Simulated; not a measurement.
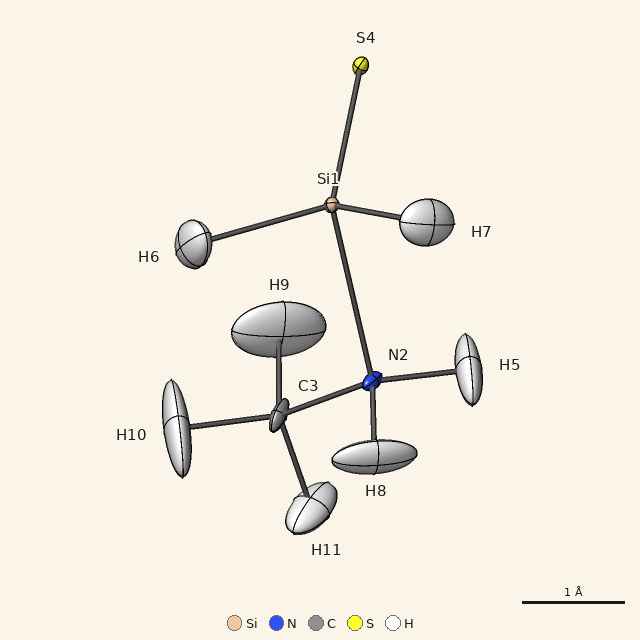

Displacement ellipsoids at the 50 % level, from the internal vibrations of the free molecule (harmonic, no overall translation or rotation; no half-axis is drawn under 0.075 Å). Vibrations computed with RKS PBE0-D4/def2-TZVP. Temperature: 200 K.

Give the displacement parameters, one line for each set of equivalent atoms.

```json
{"atom": "Si1", "U_eq (Å²)": "0.0017", "rms amplitudes (Å)": "0.026, 0.038, 0.054"}
{"atom": "N2", "U_eq (Å²)": "0.0039", "rms amplitudes (Å)": "0.036, 0.048, 0.089"}
{"atom": "C3", "U_eq (Å²)": "0.0064", "rms amplitudes (Å)": "0.028, 0.058, 0.123"}
{"atom": "S4", "U_eq (Å²)": "0.0019", "rms amplitudes (Å)": "0.019, 0.035, 0.064"}
{"atom": "H5", "U_eq (Å²)": "0.0344", "rms amplitudes (Å)": "0.082, 0.129, 0.282"}
{"atom": "H6", "U_eq (Å²)": "0.0260", "rms amplitudes (Å)": "0.094, 0.148, 0.217"}
{"atom": "H7", "U_eq (Å²)": "0.0235", "rms amplitudes (Å)": "0.097, 0.150, 0.196"}
{"atom": "H8", "U_eq (Å²)": "0.0338", "rms amplitudes (Å)": "0.082, 0.130, 0.279"}
{"atom": "H9", "U_eq (Å²)": "0.0490", "rms amplitudes (Å)": "0.090, 0.198, 0.315"}
{"atom": "H10", "U_eq (Å²)": "0.0511", "rms amplitudes (Å)": "0.082, 0.164, 0.346"}
{"atom": "H11", "U_eq (Å²)": "0.0282", "rms amplitudes (Å)": "0.094, 0.130, 0.243"}
```

Time and hardware: a run of the PBE0-D4/def2-TZVP vibrational analysis behind this (11 atoms in its input) took 3 min of wall time on 4 threads of Intel Xeon at 2.7 GHz. Launch command: `dft run in.yaml --threads 4 --pin off --events-out ev --progress --plain --max-ram 9574MiB`. The host was shared, and the program was a development build.
